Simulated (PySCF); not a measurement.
# C₇H₁₁ClO: magnetic properties

Wanted: magnetic properties for C₇H₁₁ClO (`CC1=CC[C@@H](Cl)[C@H]1CO`).

Computed with PySCF 2.14.0 and routines of our own; the level stands in each step. Atoms count from 0.

### Step 1. The system as given

20 atoms, charge 0, multiplicity 1; geometry from: GFN2-xTB.

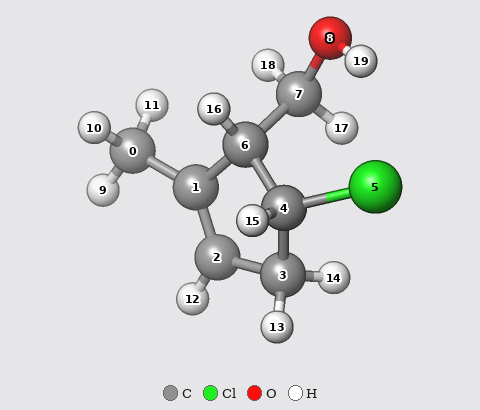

The starting geometry (carbon grey, chlorine green, oxygen red, hydrogen white).

### Step 2. Magnetic properties: GIAO B3LYP/pcSseg-1

The job: settings as JSON, then the geometry in Å.

```
{"job": {"kind": "mag", "xc": "B3LYP", "basis": "pcSseg-1", "isotopologues": 0}, "charge": 0, "multiplicity": 1}
C     -1.567102     1.812692    -0.169414
C     -0.965050     0.466897     0.031519
C     -1.559681    -0.713041    -0.082511
C     -0.633956    -1.853671     0.222009
C      0.530171    -1.138746     0.917719
Cl     2.080071    -1.983661     0.658892
C      0.494641     0.310793     0.396825
C      1.390978     0.562783    -0.834433
O      2.724641     0.823132    -0.497887
H     -2.622983     1.724864    -0.410320
H     -1.458514     2.411419     0.734582
H     -1.066123     2.343395    -0.977486
H     -2.585404    -0.878980    -0.361350
H     -1.090270    -2.611537     0.859465
H     -0.306586    -2.344425    -0.698950
H      0.378675    -1.141820     1.999912
H      0.805432     1.018765     1.170281
H      1.311149    -0.287459    -1.524997
H      1.042835     1.459136    -1.352939
H      3.091928     0.030143    -0.083954
```

Method: GIAO B3LYP/pcSseg-1 magnetisability, rotational g tensor and spin-rotation constants, non-relativistic, gas phase.

Command:

```sh
> OMP_NUM_THREADS=1 python excited_run.py task.json out
```

This one command runs all jobs of the session in turn.

The program printed:

```text
coarse grid: 17136 points
cycle   1  E = -808.5426157430  dE =  1.198e+00  |g| = 7.490e-01  |ddm| = 4.067e+00
cycle   2  E = -808.4493374218  dE =  9.328e-02  |g| = 1.048e+00  |ddm| = 1.653e+00
cycle   3  E = -808.6530980973  dE = -2.038e-01  |g| = 1.142e-01  |ddm| = 1.094e+00
cycle   4  E = -808.6554499909  dE = -2.352e-03  |g| = 4.053e-02  |ddm| = 1.402e-01
cycle   5  E = -808.6558114848  dE = -3.615e-04  |g| = 1.101e-02  |ddm| = 5.516e-02
cycle   6  E = -808.6558362161  dE = -2.473e-05  |g| = 4.536e-03  |ddm| = 1.695e-02
cycle   7  E = -808.6558404267  dE = -4.211e-06  |g| = 1.572e-03  |ddm| = 4.984e-03
final grid: 160504 points
cycle   8  E = -808.7342233660  dE = -5.806e-05  |g| = 7.628e-03  |ddm| = 4.085e-02
cycle   9  E = -808.7342116028  dE =  1.176e-05  |g| = 1.037e-02  |ddm| = 1.649e-02
cycle  10  E = -808.7342374056  dE = -2.580e-05  |g| = 1.305e-03  |ddm| = 1.101e-02
cycle  11  E = -808.7342377782  dE = -3.726e-07  |g| = 3.078e-04  |ddm| = 1.457e-03
cycle  12  E = -808.7342377965  dE = -1.833e-08  |g| = 1.511e-04  |ddm| = 4.486e-04
cycle  13  E = -808.7342378016  dE = -5.092e-09  |g| = 3.798e-05  |ddm| = 1.715e-04
cycle  14  E = -808.7342378019  dE = -3.197e-10  |g| = 7.469e-06  |ddm| = 4.089e-05
converged SCF energy = -808.7342378019

Magnetisability tensor (1e-30 J/T^2)
    -1584.56       37.50       25.39
       37.50    -1518.34       -0.42
       25.39       -0.42    -1547.99
isotropic -1550.30   principal values   -1610.32  -1541.46  -1499.10
isotropic susceptibility -93.361 1e-6 cm^3/mol

Inertial axes            a          b          c
rot. const./GHz      1.9494     1.1521     0.7862
chi total           -95.907    -91.307    -92.869
chi diamagnetic    -750.755  -1149.423  -1624.075
chi paramagnetic    654.849   1058.116   1531.206
quadrupole/D A        2.829     -5.481      2.652
g nuclear            0.5830     0.5630     0.5577
g electronic        -0.5997    -0.5727    -0.5656
g total             -0.0167    -0.0097    -0.0078

Spin-rotation constants (kHz, H = +C I.J)
atom  isotope        aa         bb         cc
  5   35Cl        0.156      0.297      0.168
  9     1H       -0.018     -0.085     -0.084
 10     1H       -0.204     -0.120      0.012
 11     1H       -0.207     -0.009     -0.061
 12     1H        0.024     -0.051     -0.077
 13     1H       -0.213      0.041     -0.079
 14     1H       -0.176     -0.130      0.021
 15     1H       -0.199     -0.097      0.034
 16     1H       -0.221     -0.094      0.014
 17     1H       -0.178     -0.080      0.013
 18     1H       -0.037     -0.042     -0.077
 19     1H       -0.021     -0.100     -0.087
  0    13C*       0.273      0.183      0.117
  1    13C*       1.030      0.360      0.168
  2    13C*       0.921      0.331      0.159
  3    13C*       0.307      0.255      0.160
  4    13C*       0.372      0.251      0.212
  6    13C*       0.407      0.259      0.175
  7    13C*       0.399      0.268      0.181
  8    17O*      -0.201     -0.099     -0.068
* in the singly substituted isotopologue
```

It took 59 s on 1 thread of Intel Xeon 6975P-C, shared host; peak memory 1.1 GiB.

In short:

```
              quantity                      value
       magnetisability           -1550·10⁻³⁰ J/T²
  molar susceptibility         -93.4·10⁻⁶ cm³/mol
rotational g (a, b, c)  -0.0167, -0.0097, -0.0078
```

### Step 3. Magnetic properties: GIAO B97-D/6-31G*

The job, as its differences from that of step 2:

```diff
@@ -1,2 +1,2 @@
-{"job": {"kind": "mag", "xc": "B3LYP", "basis": "pcSseg-1", "isotopologues": 0}, "charge": 0, "multiplicity": 1}
+{"job": {"kind": "mag", "xc": "B97-D", "basis": "6-31G*"}, "charge": 0, "multiplicity": 1}
 C     -1.567102     1.812692    -0.169414
```

With the program's defaults for keys left out, this is: GIAO B97-D/6-31G* magnetisability, rotational g tensor and spin-rotation constants, non-relativistic, gas phase.

The program printed:

```text
coarse grid: 17136 points
cycle   1  E = -808.4321802213  dE =  9.812e-01  |g| = 8.405e-01  |ddm| = 4.226e+00
cycle   2  E = -808.1942163353  dE =  2.380e-01  |g| = 1.362e+00  |ddm| = 2.529e+00
cycle   3  E = -808.5843814523  dE = -3.902e-01  |g| = 1.840e-01  |ddm| = 1.829e+00
cycle   4  E = -808.5918187916  dE = -7.437e-03  |g| = 5.294e-02  |ddm| = 2.735e-01
cycle   5  E = -808.5924286242  dE = -6.098e-04  |g| = 1.851e-02  |ddm| = 8.972e-02
cycle   6  E = -808.5925166896  dE = -8.807e-05  |g| = 5.774e-03  |ddm| = 3.503e-02
cycle   7  E = -808.5925250724  dE = -8.383e-06  |g| = 1.944e-03  |ddm| = 8.520e-03
final grid: 160504 points
cycle   8  E = -808.4876024242  dE = -7.782e-05  |g| = 1.071e-02  |ddm| = 4.939e-02
cycle   9  E = -808.4875297267  dE =  7.270e-05  |g| = 1.959e-02  |ddm| = 3.859e-02
cycle  10  E = -808.4876319445  dE = -1.022e-04  |g| = 2.604e-03  |ddm| = 2.551e-02
cycle  11  E = -808.4876336677  dE = -1.723e-06  |g| = 7.354e-04  |ddm| = 3.368e-03
cycle  12  E = -808.4876338117  dE = -1.440e-07  |g| = 1.445e-04  |ddm| = 9.679e-04
cycle  13  E = -808.4876338171  dE = -5.333e-09  |g| = 4.684e-05  |ddm| = 2.248e-04
cycle  14  E = -808.4876338175  dE = -4.532e-10  |g| = 1.377e-05  |ddm| = 5.753e-05
converged SCF energy = -808.4876338175

Magnetisability tensor (1e-30 J/T^2)
    -1551.01       37.65       27.95
       37.65    -1479.09       -1.55
       27.95       -1.55    -1523.15
isotropic -1517.75   principal values   -1579.55  -1512.37  -1461.33
isotropic susceptibility -91.401 1e-6 cm^3/mol

Inertial axes            a          b          c
rot. const./GHz      1.9494     1.1521     0.7862
chi total           -93.760    -89.127    -91.316
chi diamagnetic    -747.535  -1146.493  -1620.958
chi paramagnetic    653.775   1057.365   1529.642
quadrupole/D A        2.606     -5.211      2.604
g nuclear            0.5830     0.5630     0.5577
g electronic        -0.5987    -0.5723    -0.5650
g total             -0.0157    -0.0093    -0.0072

Spin-rotation constants (kHz, H = +C I.J)
atom  isotope        aa         bb         cc
  5   35Cl        0.150      0.281      0.155
  9     1H       -0.021     -0.090     -0.087
 10     1H       -0.212     -0.124      0.011
 11     1H       -0.215     -0.011     -0.063
 12     1H        0.011     -0.053     -0.080
 13     1H       -0.221      0.039     -0.082
 14     1H       -0.181     -0.130      0.019
 15     1H       -0.205     -0.098      0.032
 16     1H       -0.226     -0.094      0.013
 17     1H       -0.179     -0.081      0.013
 18     1H       -0.039     -0.045     -0.078
 19     1H       -0.034     -0.106     -0.094
  0    13C*       0.247      0.162      0.105
  1    13C*       0.869      0.323      0.151
  2    13C*       0.782      0.301      0.141
  3    13C*       0.278      0.225      0.143
  4    13C*       0.333      0.229      0.194
  6    13C*       0.364      0.232      0.156
  7    13C*       0.363      0.245      0.163
  8    17O*      -0.184     -0.104     -0.067
* in the singly substituted isotopologue
```

It took 50 s on 1 thread of Intel Xeon 6975P-C, shared host; peak memory 0.61 GiB.

Key values:

```
              quantity                      value
       magnetisability           -1518·10⁻³⁰ J/T²
  molar susceptibility         -91.4·10⁻⁶ cm³/mol
rotational g (a, b, c)  -0.0157, -0.0093, -0.0072
```

### Step 4. Magnetic properties: common gauge origin CAM-B3LYP/3-21G

The job, as its differences from that of step 3:

```diff
@@ -1,2 +1,2 @@
-{"job": {"kind": "mag", "xc": "B97-D", "basis": "6-31G*"}, "charge": 0, "multiplicity": 1}
+{"job": {"kind": "mag", "xc": "CAM-B3LYP", "basis": "3-21G", "gauge": [0, 0, 50], "scf": {"max_cycle": 61}}, "charge": 0, "multiplicity": 1}
 C     -1.567102     1.812692    -0.169414
```

Method: common gauge origin CAM-B3LYP/3-21G magnetisability, rotational g tensor and spin-rotation constants, non-relativistic, gas phase.

The program printed:

```text
final grid: 160504 points
cycle   1  E = -804.3686389926  dE =  1.186e+00  |g| = 6.493e-01  |ddm| = 4.383e+00
cycle   2  E = -804.3705827916  dE = -1.944e-03  |g| = 7.052e-01  |ddm| = 1.448e+00
cycle   3  E = -804.4578331357  dE = -8.725e-02  |g| = 4.454e-02  |ddm| = 7.720e-01
cycle   4  E = -804.4582378485  dE = -4.047e-04  |g| = 2.539e-02  |ddm| = 9.343e-02
cycle   5  E = -804.4583975833  dE = -1.597e-04  |g| = 5.270e-03  |ddm| = 4.233e-02
cycle   6  E = -804.4584040043  dE = -6.421e-06  |g| = 1.948e-03  |ddm| = 8.217e-03
cycle   7  E = -804.4584049911  dE = -9.868e-07  |g| = 4.471e-04  |ddm| = 2.939e-03
cycle   8  E = -804.4584050470  dE = -5.591e-08  |g| = 9.157e-05  |ddm| = 7.046e-04
cycle   9  E = -804.4584050500  dE = -3.055e-09  |g| = 2.965e-05  |ddm| = 2.471e-04
cycle  10  E = -804.4584050503  dE = -2.435e-10  |g| = 9.043e-06  |ddm| = 5.255e-05
converged SCF energy = -804.4584050503

Magnetisability tensor (1e-30 J/T^2)
 -7754658.39   -22715.27   -50919.80
   -22715.27 -7886325.45    28141.06
   -50919.80    28141.06   -15556.15
isotropic -5218846.66   principal values -7890181.72-7751238.81 -15119.46
isotropic susceptibility -314286.297 1e-6 cm^3/mol

Inertial axes            a          b          c
rot. const./GHz      1.9494     1.1521     0.7862
chi total       -460780.861-436152.772 -45925.258
chi diamagnetic    -749.464  -1148.459  -1623.266
chi paramagnetic-460031.397-435004.313 -44301.993
quadrupole/D A        2.371     -5.383      3.012
g nuclear            0.5830     0.5630     0.5577
g electronic       421.2997   235.4565    16.3632
g total            421.8828   236.0195    16.9209

Spin-rotation constants (kHz, H = +C I.J)
atom  isotope        aa         bb         cc
  5   35Cl        0.073      0.455      0.006
  9     1H        2.704      8.935      1.057
 10     1H      -29.191    -17.365      2.685
 11     1H       23.413     10.713      4.732
 12     1H        7.569     12.063     -1.167
 13     1H      -18.185     -4.275     -5.423
 14     1H       36.165     23.187     -2.755
 15     1H      -54.376    -28.855     -2.727
 16     1H      -36.681    -24.718      2.524
 17     1H       43.587     25.984     -0.862
 18     1H       26.067     12.636      5.315
 19     1H       -9.894    -10.388     -2.846
  0    13C*      -0.328      0.434      0.524
  1    13C*      -0.129      0.124      0.302
  2    13C*       1.532      1.775     -0.260
  3    13C*       0.659      1.243     -0.719
  4    13C*      -4.558     -2.127     -0.243
  6    13C*      -2.749     -1.933      0.344
  7    13C*       4.327      2.878      0.433
  8    17O*      -0.311      1.191     -0.765
* in the singly substituted isotopologue
```

Wall time 12 s (1 thread of Intel Xeon 6975P-C, shared host); peak memory 0.66 GiB.

A normal end doesn't make this result sound: a common gauge origin replaces GIAOs, so the magnetic properties depend on where the origin lies.

### Step 5. The levels compared

```
              level  ξ (10⁻³⁰ J/T²)     g(a)     g(b)  gap (eV)  functions  time
GIAO B3LYP/pcSseg-1           -1550  -0.0167  -0.0097      6.86        215  59 s
  GIAO B97-D/6-31G*           -1518  -0.0157  -0.0093      5.14        152  50 s
```

### Step 6. Outcome

| quantity | value |
| --- | --- |
| magnetisability (step 2, GIAO B3LYP/pcSseg-1) | -1550·10⁻³⁰ J/T² |
| molar susceptibility (step 2, GIAO B3LYP/pcSseg-1) | -93.4·10⁻⁶ cm³/mol |
| rotational g (a, b, c) (step 2, GIAO B3LYP/pcSseg-1) | -0.0167, -0.0097, -0.0078 |
| magnetisability over the levels | -1550 to -1518·10⁻³⁰ J/T² |
| runs | 0 failed, 1 ended on unsound input |

**Reading.** The magnetisability spreads by 2.1 % over 2 levels of like cost. Two levels can agree by chance, so this spread shows no convergence. Vibrational averaging and real surroundings are missing from these values.
